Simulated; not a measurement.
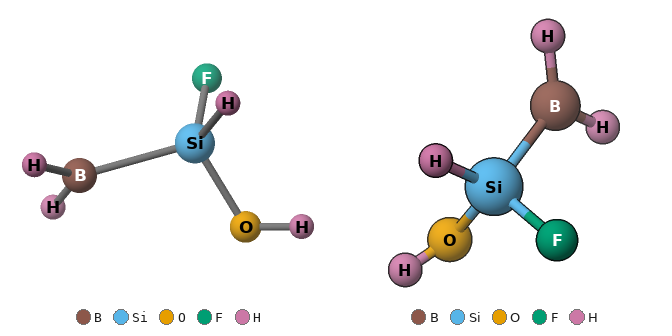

Both panels show the same species.

The computed structure is the end point of a PBE-D4/def2-SVP optimisation. No frequency run is at hand to confirm it as a minimum.

Identify the structure.

It has 8 atoms: 1 boron, 1 fluorine, 4 hydrogen, 1 oxygen and 1 silicon (BFH₄OSi). This geometry has C1 symmetry. Coordination: 1 B trigonal planar; 1 Si tetrahedral; 1 O bent.

Run time: the run behind this (8 atoms in its input) took 34 s (wall time) on 2 threads of Arm Neoverse V1. The host was shared, and the program was a development build.
